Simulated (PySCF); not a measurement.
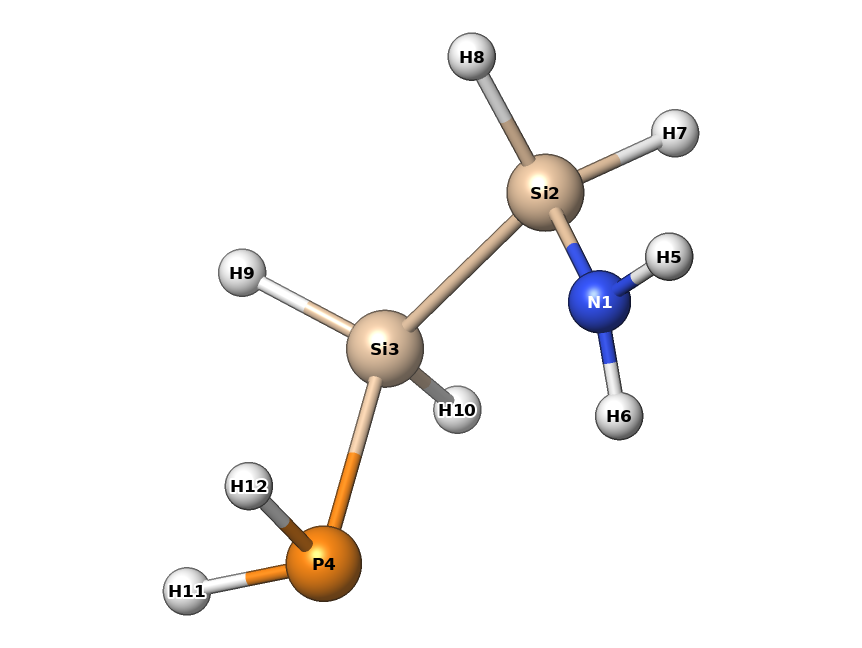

Geometry: an image of a reaction path computed with GFN2-xTB, not a minimum. Electric field gradients from the ground-state density, B3LYP/pcJ-1 (PySCF 2.14.0), non-relativistic apart from any core potentials.

Give the largest field-gradient component, the quadrupole coupling constant and the asymmetry for 14N at N1 (Q = 20.44 mb), 2H at H5 (Q = 2.86 mb), 2H at H6 (Q = 2.86 mb), 2H at H7 (Q = 2.86 mb), 2H at H8 (Q = 2.86 mb).

```csv
atom,V_zz (a.u.),e²qQ/h (MHz),η
N1,−0.984,−4.73,0.30
H5,0.416,0.280,0.18
H6,0.409,0.275,0.19
H7,0.150,0.101,0.02
H8,0.158,0.106,0.03
```

Timing: the B3LYP/pcJ-1 indirect spin-spin coupling run behind this (12 atoms in its input) took 35 s of wall time on one thread of Arm Neoverse V1, with a peak memory of 0.85 GiB. The host was shared with other jobs.
